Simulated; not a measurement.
# VSe2 monolayer (1T): the cell at rest

Aim: bring VSe2 monolayer (1T) to small forces and stress, as phonons need.

Method: DFT PBEsol, scalar-relativistic, plane waves, PAW; PAW set soft_1.

### Step 1. Starting point

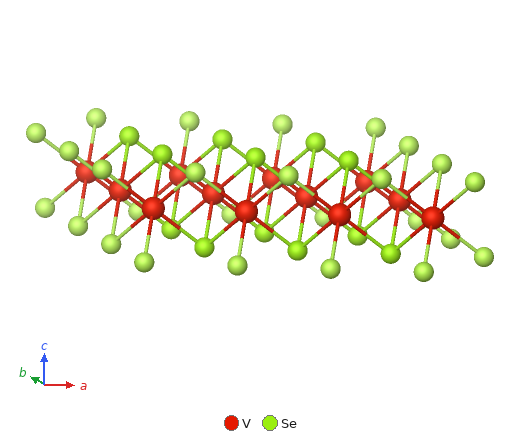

Start, viewed slightly off an axis; vanadium red, selenium green. 3×2×1 cells are drawn. Some periodic images of atoms are drawn too.

The cell holds 3 atoms: 1 V and 2 Se. Cell: a = 3.300 Å, b = 3.300 Å, c = 20.000 Å, α = 90.0°, β = 90.0°, γ = 120.0°. It derives from VSe2. Vacuum lies along c.

### Step 2. A coarse first look

A quick single point on a coarse mesh tells whether the cell has a gap and how far it is from rest, which sets the k mesh and smearing that follow.

The program solves this slab on a cell height of its own, 29.9 Å, in place of the one typed.

File input.yaml:

```yaml
crystal:
  lattice:
    - [3.3, 0.0, 0.0]
    - [-1.65, 2.85788, 0.0]
    - [0.0, 0.0, 20.0]
  atoms:
    - { symbol: V, position: [0.0, 0.0, 0.5], spin: 2.0 }
    - { symbol: Se, position: [0.333333, 0.666667, 0.57659] }
    - { symbol: Se, position: [0.666667, 0.333333, 0.42341] }
  periodic: [true, true, false]
kpoints:
  mp_grid: { grid: [6, 6, 1] }
hamiltonian:
  xc: pbesol
  pseudopotentials: { kind: paw, paw: { folder: soft_1 }, xc_functional: pbe }
scf:
  occupations: { method: gaussian, width: 0.1 }
  lower_state_search: "off"
output:
  forces: true
  stress: true
  eigenvalues: true
  populations: true
magnetization:
  spin_polarized: true
```

The run is started by

```
> dft run input.yaml --threads 8 --pin off --max-ram 16384MiB --backend cpu --events-out ev --progress --plain --runs-dir out
```

Numbers of over 12 decimals in the logs are rounded to 6 here.

Output:

```text
[...]
k-point 6 ↓: bands = [... 19 lower, -8.4524, -7.7513, -7.7513, -3.9395, -3.8603, -3.8603, -2.3117, -2.3117, ... 2 higher]
  ° read free of the cell's end (the report's vacuum.weakly_bound_levels)
--- Löwdin populations: 3 sites ---
  site symbol       q [e]    m [muB]
     0      V     12.3945     0.6736
     1     Se     16.1994    -0.0452
     2     Se     16.1994    -0.0452
  spilling = 0.004594 (of n_electrons = 45.000000)
[key lines of the parts left out:]
SCF converged after 18 iterations
Magnetization: 0.5905 μB (22.7952 up, 22.2048 down)
Free energy (F): -13735.826932 eV
Fermi energy:    -5.015181 eV
P = ½ c Tr σ = 0.0380 N/m
```

Wall time 2.3 s (8 threads of Arm Neoverse V2, shared host); peak memory 0.72 GiB; 15 s of CPU time.

Numbers from this step:

```yaml
magnetization: 0.5905 μB
absolute_magnetization: 0.7585 μB
site_moments: 0.5514, -0.02616, -0.02616 μB
gap_on_the_k_mesh: 0 eV
area_per_atom: 3.144 Å²
```

The coarse mesh shows no gap.

### Step 3. Relaxation

The cell and atoms are relaxed, since residual forces and stress would shift the frequencies.

The program solves this slab on a cell height of its own, 29.9 Å, in place of the one typed.

File input.yaml:

```yaml
crystal:
  lattice:
    - [3.3, 0.0, 0.0]
    - [-1.65, 2.85788, 0.0]
    - [0.0, 0.0, 20.0]
  atoms:
    - { symbol: V, position: [0.0, 0.0, 0.5], spin: 0.61 }
    - { symbol: Se, position: [0.333333, 0.666667, 0.57659] }
    - { symbol: Se, position: [0.666667, 0.333333, 0.42341] }
  periodic: [true, true, false]
kpoints:
  mp_grid: { grid: [15, 15, 1] }
hamiltonian:
  xc: pbesol
  pseudopotentials: { kind: paw, paw: { folder: soft_1 }, xc_functional: pbe }
scf:
  occupations: { method: gaussian, width: 0.1 }
output:
  forces: true
  stress: true
  eigenvalues: true
  populations: true
  write_density: true
  write_potential: true
  elf: true
  volumetric_format: npy
magnetization:
  spin_polarized: true
relax:
  adjacent_minimum: "off"
  f_tol: 0.005
  max_steps: 80
  cell: { stress_2d_tol: 0.02 }
```

Output:

```text
[...]
Crystal: 3 atoms, lattice volume = 282.244 Å³
Basis set: ecut = 420 eV, 5609 PW (Γ), exchange–correlation on 48×48×432 points (8 copies of the dense FFT grid, shifted against one another)
Bands: 28, of which v1, the nominal top of the filled ones, is band 23 counted from 1 (22 counted from 0)
Symmetry: 12 space group operations
[...]
k-points: 27 of 225
[...]
Starting moments: Σ|m| = 0.61 μB on 1 of 3 sites
[...]
SCF iter   1: F=—  HF=-13736.506484 eV  |F-HF|=—  |Δ(HF+E_count)|=         —  Δρ=1.25e-2 (↑1.25e-2 ↓1.06e-2)  dr2=1.78e0  dr2_m=1.29e-2  M=0.464 μB ∫|m|=0.587 μB  β_m=0.30  ethr=3.10e-3  ⟨swp⟩=13.6  Hψ=9728  notcnv=0
[...]
spin=Collinear: LDOS preconditioning applied to the charge; magnetization (m = ρ↑ − ρ↓) channel mixes plain (no charge-response kernel on spin).
SCF iter   2: F=—  HF=-13735.811946 eV  |F-HF|=—  |Δ(HF+E_count)|=   6.95e-1  Δρ=6.25e-3 (↑6.25e-3 ↓5.73e-3)  dr2=3.49e-1  dr2_m=5.25e-3  M=0.474 μB ∫|m|=0.602 μB  β_m=0.39  ethr=3.10e-3  ⟨swp⟩=3.1  Hψ=2930  notcnv=0  defer=52
[...]
SCF iter  11: F=-13735.819201 eV  HF=-13735.819201 eV  |F-HF|=3.53e-10  |Δ(HF+E_count)|=   1.92e-9  Δρ=1.01e-7 (↑6.89e-8 ↓1.01e-7)  dr2=2.34e-11  dr2_m=1.23e-11  M=0.452 μB ∫|m|=0.586 μB  ethr=3.59e-12  ⟨swp⟩=21.5  Hψ=13917  notcnv=0
SCF 1 converged in 11 iterations: F = -13735.819201 eV  dr2 = 2.34e-11
[...]
relax step   1: F+E_penalty+E_count = -13735.81920084 eV  Δ(F+E_penalty+E_count) = +0.000e0 eV  max|allowed force component| = 4.379e-1 eV/Å  Δτ_max = 0.0000 Å  P = -0.054 N/m  Ω = 282.244 Å³  fix = [c, alpha, beta]  reactions: c -0.000 N/m  (11 SCF iters, dr2 threshold 1.00e-7 eV, accepted)
Crystal: 3 atoms, lattice volume = 274.707 Å³
Basis set: ecut = 420 eV, 5465 PW (Γ), exchange–correlation on 48×48×432 points (8 copies of the dense FFT grid, shifted against one another)
[...]
Starting moments: Σ|m| = 0.61 μB on 1 of 3 sites; this step starts from the density that it was given
[...]
iter 1 solved again at ethr=1.58e-5 eV; its pass at ethr=3.10e-3 eV (dr2=7.09e-3 eV) is discarded
[...]
SCF iter   8: F=-13735.835492 eV  HF=-13735.835492 eV  |F-HF|=1.20e-8  |Δ(HF+E_count)|=   7.23e-8  Δρ=9.88e-7 (↑9.88e-7 ↓7.50e-7)  dr2=8.64e-9  dr2_m=3.50e-10  M=0.415 μB ∫|m|=0.537 μB  ethr=4.73e-11  ⟨swp⟩=14.5  Hψ=14357  notcnv=0
SCF 2 converged in 8 iterations: F = -13735.835492 eV  dr2 = 8.64e-9
relax step   2: F+E_penalty+E_count = -13735.83549155 eV  Δ(F+E_penalty+E_count) = -1.629e-2 eV  max|allowed force component| = 2.299e-1 eV/Å  Δτ_max = 0.0673 Å  P = -0.211 N/m  Ω = 274.707 Å³  energy of the carried Pulay correction = +5.686e-4 eV  fix = [c, alpha, beta]  reactions: c -0.000 N/m  (8 SCF iters, dr2 threshold 3.00e-7 eV, accepted)
Crystal: 3 atoms, lattice volume = 276.634 Å³
Basis set: ecut = 420 eV, 5525 PW (Γ), exchange–correlation on 48×48×432 points (8 copies of the dense FFT grid, shifted against one another)
[...]
SCF iter   7: F=-13735.839948 eV  HF=-13735.839948 eV  |F-HF|=2.42e-8  |Δ(HF+E_count)|=   1.01e-7  Δρ=7.72e-7 (↑6.72e-7 ↓7.72e-7)  dr2=5.29e-9  dr2_m=2.87e-10  M=0.424 μB ∫|m|=0.549 μB  ethr=1.72e-10  ⟨swp⟩=9.6  Hψ=10375  notcnv=0
SCF 3 converged in 7 iterations: F = -13735.839948 eV  dr2 = 5.29e-9
relax step   3: F+E_penalty+E_count = -13735.83994760 eV  Δ(F+E_penalty+E_count) = -4.456e-3 eV  max|allowed force component| = 1.382e-2 eV/Å  Δτ_max = 0.0212 Å  P = -0.081 N/m  Ω = 276.634 Å³  energy of the carried Pulay correction = +4.218e-4 eV  fix = [c, alpha, beta]  reactions: c -0.000 N/m  (7 SCF iters, dr2 threshold 3.00e-7 eV, accepted)
[...]
relax step   4: F+E_penalty+E_count = -13735.83998858 eV  Δ(F+E_penalty+E_count) = -4.098e-5 eV  max|allowed force component| = 2.174e-3 eV/Å  Δτ_max = 0.0005 Å  P = -0.025 N/m  Ω = 276.456 Å³  energy of the carried Pulay correction = +4.353e-4 eV  fix = [c, alpha, beta]  reactions: c -0.000 N/m  (6 SCF iters, dr2 threshold 1.19e-8 eV, accepted)
[...]
relax step   5: F+E_penalty+E_count = -13735.83999978 eV  Δ(F+E_penalty+E_count) = -1.120e-5 eV  max|allowed force component| = 7.115e-5 eV/Å  Δτ_max = 0.0001 Å  P = -0.000 N/m  Ω = 276.345 Å³  energy of the carried Pulay correction = +4.437e-4 eV  fix = [c, alpha, beta]  reactions: c -0.000 N/m  (7 SCF iters, dr2 threshold 9.01e-10 eV, accepted)
[...]
SCF iter   8: F=-13735.839583 eV  HF=-13735.839583 eV  |F-HF|=2.18e-11  |Δ(HF+E_count)|=  8.55e-11  Δρ=8.38e-9 (↑2.26e-9 ↓8.38e-9)  dr2=4.79e-13  dr2_m=2.95e-14  M=0.420 μB ∫|m|=0.544 μB  ethr=1.00e-12  ⟨swp⟩=10.1  Hψ=9202  notcnv=0
SCF 6 converged in 8 iterations: F = -13735.839583 eV  dr2 = 4.79e-13
relax step   6: F+E_penalty+E_count = -13735.83958277 eV  Δ(F+E_penalty+E_count) = +4.170e-4 eV  max|allowed force component| = 4.015e-4 eV/Å  Δτ_max = 0.0000 Å  P = -0.004 N/m  Ω = 276.345 Å³  fix = [c, alpha, beta]  reactions: c -0.000 N/m  stress off target by 3.79e-3 N/m on what of the cell is left free  SCF on the basis re-selected at this cell (its energy is not comparable with the rows above)  (8 SCF iters)
basis re-selected at this cell: Δ(F+E_penalty+E_count) = +4.170e-4 eV, ΔP = -0.003 N/m vs the last step (what re-selecting the basis moved, of the pressure what is left beyond the Pulay correction that the steps carried, after the strain that the cell walked since its last selection, with what the two solves' SCF thresholds leave and, on support functions, any second-order correction that the steps lacked; it is no m [...]
WARN: The output density's exchange-correlation potential varies sharply where the density is thin. Do not read a vacuum level from v_tot or v_xc, or from such a field of the output density. On a cell that repeats whose density bears no net charge and no dipole along the vacuum's axis use v_es (v_loc + v_h of the components); under efield.dipole_correction with no amplitude use v_es + v_field, which holds any externa [...]
SCF converged after 8 iterations
Magnetization: 0.4202 μB (22.7101 up, 22.2899 down)
Absolute magnetization: 0.5435 μB (∫|ρ↑−ρ↓|, with the PAW one-centre terms)
[...]
Per-site moments (μB) at R_I (Å): [(0.391693, 1.014011), (-0.019579, 1.014011), (-0.019579, 1.014011)]
Free energy (F): -13735.839583 eV
[...]
Internal energy: -13735.830542 eV  (E = F + TS)
E sigma→0 (E₀):  -13735.835062 eV
Entropy (-TS):   -0.009041 eV (-3.014 meV/atom)
Fermi energy:    -5.024321 eV
[...]
--- Forces (eV/Å), atoms counted from 1 ---
  atom   1  V      0.00000000     0.00000000     0.00000000
  atom   2  Se     0.00000000    -0.00000000     0.00040152
  atom   3  Se     0.00000000     0.00000000    -0.00040152
  max |Σ_I F_I| component: 1.08e-19 eV/Å
--- 2D stress c σ (N/m, compression-positive) ---
       -0.003791      -0.000000      -0.000000
       -0.000000      -0.003791       0.000000
       -0.000000       0.000000      -0.000000
  P = ½ c Tr σ = -0.0038 N/m
--- Band table (eV; the first three rows and the last of 54) ---
  k-point 0 ↑: bands = [... 19 lower, -7.2429, -5.2455, -5.2347, -5.2347, -3.8643, -3.8643, -1.4635, -1.4635, ... 1 higher]
  k-point 1 ↑: bands = [... 19 lower, -6.8703, -5.4777, -5.3608, -5.2525, -4.0086, -3.7972, -1.8247 (-1.8247°), -1.5374, ... 1 higher]
  k-point 2 ↑: bands = [... 19 lower, -6.6592, -6.2048, -5.6287, -5.2963, -4.1485, -3.7038, -2.4798, -1.6956, ... 1 higher]
  k-point 26 ↓: bands = [... 19 lower, -8.4938, -7.7432, -7.7432, -3.9092, -3.9092, -3.8247, -2.3031, -2.3031, ... 1 higher]
  ° read free of the cell's end (the report's vacuum.weakly_bound_levels)
--- Relaxed structure (5 steps of the walk, 5 accepted, 1 SCFs on fresh bases) ---
  F+E_penalty+E_count = -13735.83958277 eV   max|allowed force component| = 4.015e-4 eV/Å   (the final SCF, on the basis selected at the relaxed cell)
  cell:  # Å, volume = 276.3450 Å³
    - [3.265333, 0.0, 0]
    - [-1.632666, 2.827861, 0]
    - [0, 0, 29.927200]
  atoms:
    - { symbol: V, position: [0, 0, 0.334144] }
    - { symbol: Se, position: [0.333333, 0.666667, 0.386857] }
    - { symbol: Se, position: [0.666667, 0.333333, 0.281431] }
--- Löwdin populations: 3 sites ---
  site symbol       q [e]    m [muB]
     0      V     12.4027     0.4802
     1     Se     16.1936    -0.0326
     2     Se     16.1936    -0.0326
  spilling = 0.004667 (of n_electrons = 45.000000)
```

Run time: 22 s. Hardware: 8 threads; peak memory 1.1 GiB.

The steps of the relaxation:

```csv
step,energy less that of the first step (eV),largest force component (eV/Å),volume (Å³)
1,0.0000,0.4379,282.24
2,-0.0163,0.2299,274.71
3,-0.0207,0.0138,276.63
4,-0.0208,0.0022,276.46
5,-0.0208,0.0001,276.35
6*,-0.0204,0.0004,276.35
```

Relaxation steps marked * repeat the geometry before them on a plane-wave basis chosen anew for their cell, so energy and pressure can jump there.

Forces are held to the 12 operations that the run works with; a distortion that breaks them can't arise in this run.

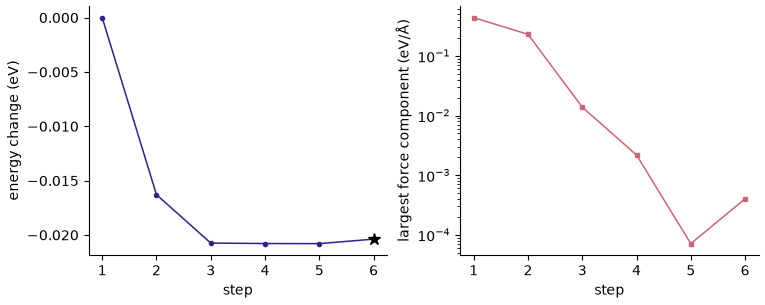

Energy and largest force along the relaxation. Stars mark steps on a basis chosen anew.

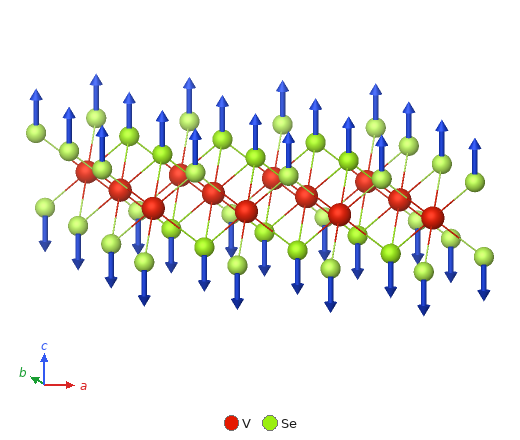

Displacements in the relaxation, exaggerated, measured against the changing cell; the longest in the cell stands for 0.05 Å. 3×2×1 cells are drawn. Some periodic images of atoms are drawn too.

```csv
cell as run,before,after,change
a (Å),3.300,3.265,-1.1 %
b (Å),3.300,3.265,-1.1 %
```

The atoms that moved most (Å, along periodic axes as changes of fractional coordinates times the final cell, across vacuum about the mean position):

```csv
atom,dx,dy,dz,length
Se3,0.000,0.000,-0.046,0.046
Se2,0.000,0.000,0.046,0.046
```

The relaxed structure:

```cif
data_structure
_symmetry_space_group_name_H-M 'P 1'
_symmetry_Int_Tables_number 1
_cell_length_a 3.2653
_cell_length_b 3.2653
_cell_length_c 29.9272
_cell_angle_alpha 90.000
_cell_angle_beta 90.000
_cell_angle_gamma 120.000
_cell_volume 276.35
loop_
_atom_site_label
_atom_site_type_symbol
_atom_site_fract_x
_atom_site_fract_y
_atom_site_fract_z
_atom_site_occupancy
V1 V 0.00000 0.00000 0.33414 1
Se2 Se 0.33333 0.66667 0.38686 1
Se3 Se 0.66667 0.33333 0.28143 1
```

Numbers from this step:

```yaml
magnetization: 0.4202 μB
absolute_magnetization: 0.5435 μB
site_moments: 0.3917, -0.01958, -0.01958 μB
area_per_atom: 3.078 Å²
```

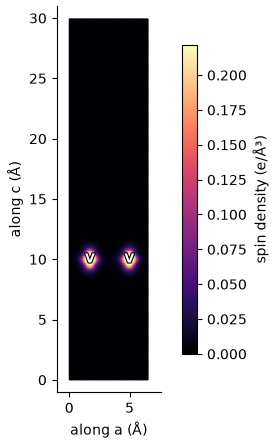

Spin density in the ac plane at fractional y = 0.000, with atoms of V within 0.2 Å of it. The map starts off the cell's origin, so that atoms lie inside it.

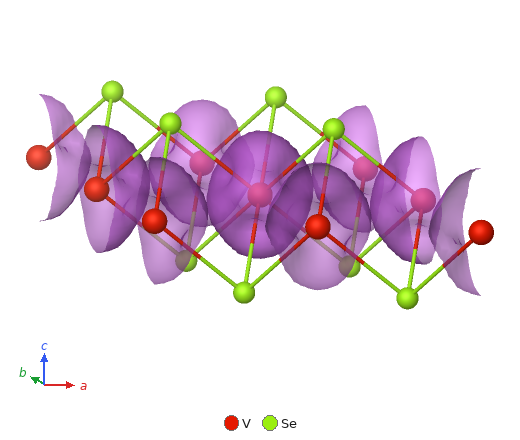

Surface of spin density = 0.019 e/Å³, which holds about 70 % of the integral of its size. 2×2×1 cells are drawn.

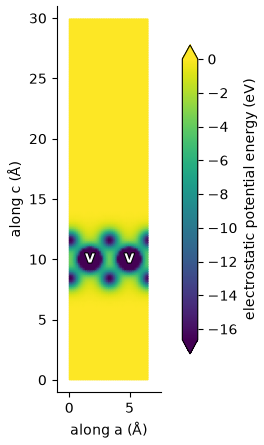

Electrostatic potential energy in the ac plane at fractional y = 0.000, with atoms of V within 0.2 Å of it. With pseudopotentials it is smooth inside the atoms' cores, unlike the true potential. The map starts off the cell's origin, so that atoms lie inside it.

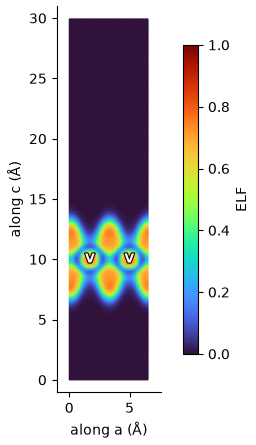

ELF in the ac plane at fractional y = 0.000, with atoms of V within 0.2 Å of it. It is the smooth field of the valence electrons, not physical close to the nuclei. The map starts off the cell's origin, so that atoms lie inside it.

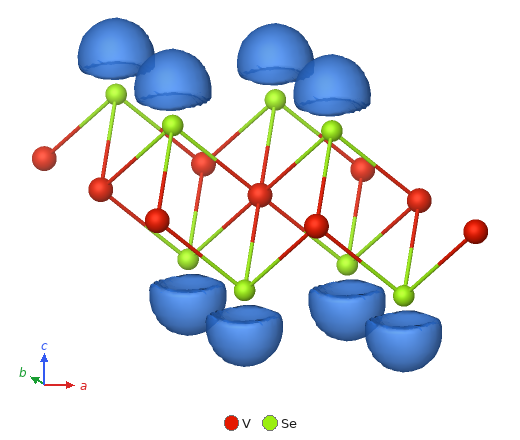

Surface of ELF = 0.81. 2×2×1 cells are drawn.

The relaxation ends with a largest force component of 4.0e-4 eV/Å.

### Step 4. Tight relaxation

Phonons need a cell at rest on their own settings, so the relaxation is repeated with tight tolerances on forces and stress, using the mesh and the filling of the phonon run that follows.

input.yaml, the sections that differ from step 3:

```yaml
crystal:
  lattice:
    - [3.2653329425, 0.0, 0.0]
    - [-1.6326664713, 2.82786128, 0.0]
    - [0.0, 0.0, 29.9272]
  atoms:
    - { symbol: V, position: [0.0, 0.0, 0.3341441899], spin: 0.43 }
    - { symbol: Se, position: [0.3333333333, 0.6666666667, 0.3868570526] }
    - { symbol: Se, position: [0.6666666667, 0.3333333333, 0.2814313272] }
  periodic: [true, true, false]
kpoints:
  mp_grid: { grid: [18, 18, 1] }
scf:
  occupations: { method: gaussian, width: 0.15 }
relax:
  adjacent_minimum: "off"
  f_tol: 0.001
  max_steps: 60
  cell: { stress_2d_tol: 0.002 }
# hamiltonian, output, magnetization: as in step 3
```

Output:

```text
[...]
Crystal: 3 atoms, lattice volume = 276.345 Å³
Basis set: ecut = 420 eV, 5525 PW (Γ), exchange–correlation on 48×48×432 points (8 copies of the dense FFT grid, shifted against one another)
Bands: 28, of which v1, the nominal top of the filled ones, is band 23 counted from 1 (22 counted from 0)
[... 1 set-up line as in the run before ...]
[...]
- [0, 0, 29.9272]
  atoms:
    - { symbol: V, position: [0, 0, 0.334144] }
    - { symbol: Se, position: [0.333333, 0.666667, 0.386891] }
    - { symbol: Se, position: [0.666667, 0.333333, 0.281398] }
--- Löwdin populations: 3 sites ---
  site symbol       q [e]    m [muB]
     0      V     12.4053     0.4266
     1     Se     16.1921    -0.0268
     2     Se     16.1921    -0.0268
  spilling = 0.004677 (of n_electrons = 45.000000)
[key lines of the parts left out:]
SCF converged after 10 iterations
Magnetization: 0.3777 μB (22.6888 up, 22.3112 down)
Free energy (F): -13735.845654 eV
Fermi energy:    -5.008723 eV
P = ½ c Tr σ = 0.0019 N/m
```

Elapsed: 21 s, on 8 threads; peak memory 1.1 GiB; 2.5 min of CPU time.

Little changed from the start: no atom moved by 0.005 Å and no cell edge by 0.1 %.

This step gave:

```yaml
magnetization: 0.3777 μB
absolute_magnetization: 0.4807 μB
site_moments: 0.3477, -0.01604, -0.01604 μB
area_per_atom: 3.074 Å²
```

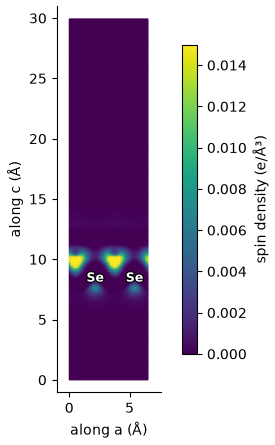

Spin density in the ac plane at fractional y = 0.333, with atoms of Se within 0.2 Å of it.

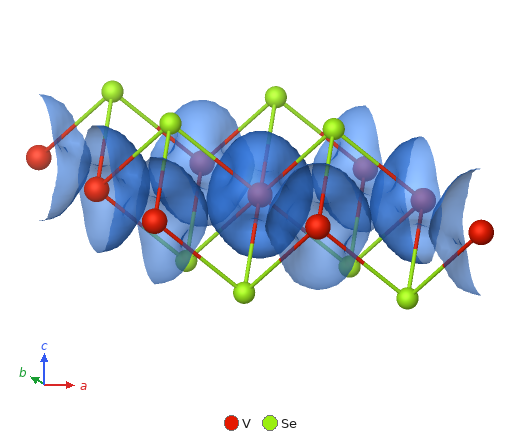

Surface of spin density = 0.017 e/Å³, which holds about 70 % of the integral of its size. 2×2×1 cells are drawn.

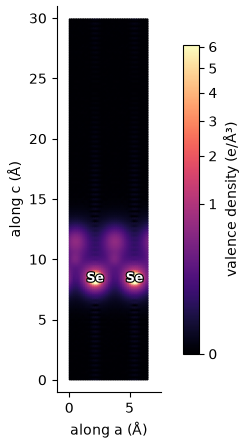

Valence density in the ac plane at fractional y = 0.333, with atoms of Se within 0.2 Å of it. It is the smooth field of the valence electrons, not physical close to the nuclei. The colour scale is stretched toward low values.

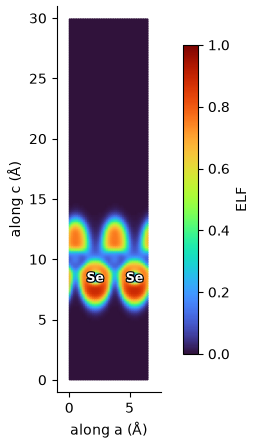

ELF in the ac plane at fractional y = 0.333, with atoms of Se within 0.2 Å of it. It is the smooth field of the valence electrons, not physical close to the nuclei.

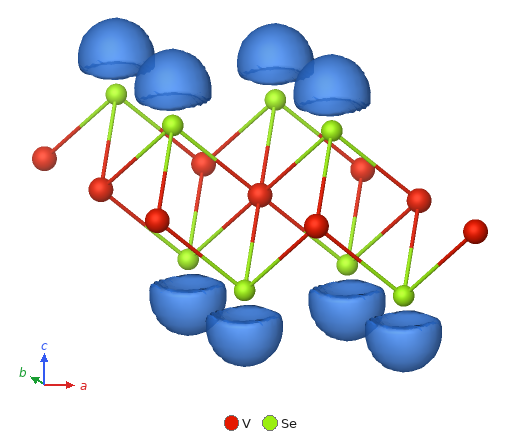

Surface of ELF = 0.81. 2×2×1 cells are drawn.

The largest force component left is 0.52 meV/Å, within the tolerances set.

### Step 5. Outcome

```
space group after relaxation (within 0.01 Å) : P-3m1
lattice constant a                           : 3.263 Å
lattice constant b                           : 3.263 Å
area per atom                                : 3.07 Å²
```

What this shows: The largest force component left is 0.52 meV/Å, within the tolerances set. The relaxation keeps the symmetry of its start, so it says nothing on stability against lower symmetry. The magnetic state is the one that the run reached from its starting moments; a lower one was not ruled out. The PAW files were made for PBE and serve the other functionals too. The starting cell was built on a prototype and not taken from a measurement.

[Logs are printed without paths, hosts, clocks, repeated set-up lines and the standing remarks that a program may print on its own settings, such as how far it seeks lower states.]

[Hosts, paths, dates, database ids (printed as entryN), source tags and the programs' standing remarks are cut or masked in the printed files.]
